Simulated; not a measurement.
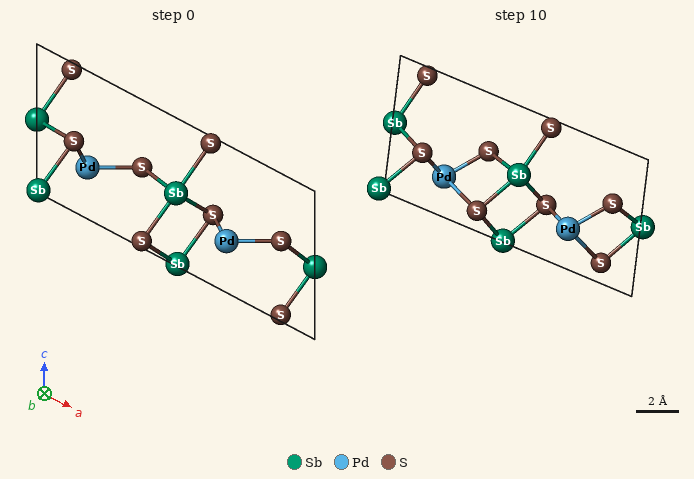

The structure of solid Sb2PdS4 (built on the Zr2FeS4-8 type type) before (left) and after (right) a relaxation, at one scale.

A ball-and-stick model of the conventional cell (2 times the calculation's cell), seen along the b axis. Lengths and directions refer to the drawn axes.

Computed with an electronic-structure code, DFT, PBEsol, plane waves, PAW. (plane-wave cutoff 420 eV; k-point mesh 6 × 6 × 4; occupations fermi dirac; smearing width 0.03 eV; no spin polarisation; cell and atoms relaxed; force threshold 0.01 eV/Å; at most 120 steps)

### What changed between the two?

The run was cut off at its time limit before the relaxation converged, so the last structure is only a point on the way. The largest move relative to the cell is that of the Pd atom, 0.77 Å along [2 0 −3]. Largest moves by element: Pd 0.77 Å, S 0.71 Å, Sb 0.33 Å. Cell: a 15.095 → 12.900 Å (−14.5 %), b 4.147 → 3.804 Å (−8.3 %), c 7.105 → 6.598 Å (−7.1 %), β 117.9° → 105.8°. Volume −20.7 %. Some distances before and after: Pd–S 4.851 → 2.962 Å, S–Sb 2.995 → 2.710 Å, S–Sb 2.915 → 2.646 Å, S–Sb 2.932 → 2.686 Å. Bond angles that change, for instance: S–Pd–S 107.4° → 162.8°, Sb–S–Pd 124.6° → 152.8°, S–Pd–S 113.6° → 92.8°. The space group stays Cm (No. 8). Over 10 geometry steps the energy falls by 314 meV per atom. Largest force component: 1.2 eV/Å at the start, 0.86 eV/Å at the end. Pressure: −9.97 GPa at the start and −0.03 GPa at the end. Cost: 5.7 min on 4 threads of Intel(R) Xeon(R) Processor @ 2.50GHz (Skylake/Cascade Lake), on a shared host, peak memory 0.77 GiB.
